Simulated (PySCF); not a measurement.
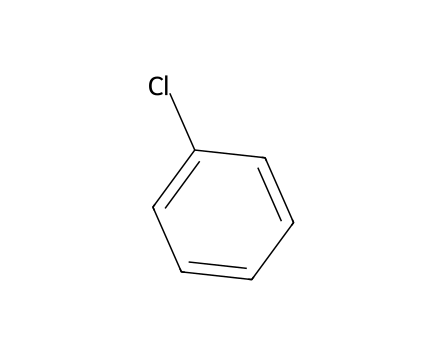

Structural formula above. The geometry was computed by an optimisation with PBE0-D3(BJ)/def2-SVP. No frequency run is at hand to confirm it as a minimum.

Describe the 3D structure.

Formula C₆H₅Cl. Its SMILES string is `Clc1ccccc1`. Independent rings (smallest set): 1 of 6 members, 1 of them aromatic. Among its groups: C–Cl bond. This geometry has C2v symmetry. All atoms lie on one plane. Coordination: 6 C trigonal planar.

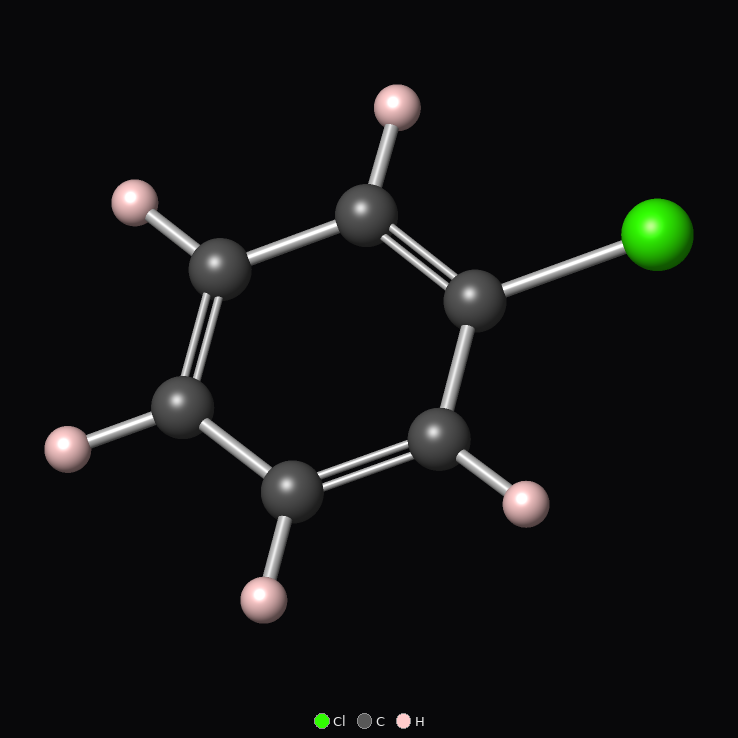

Run time: the PBE0-D3(BJ)/def2-SVP geometry optimisation behind this (12 atoms in its input) took 21 s (wall time) on one thread (processor not recorded).
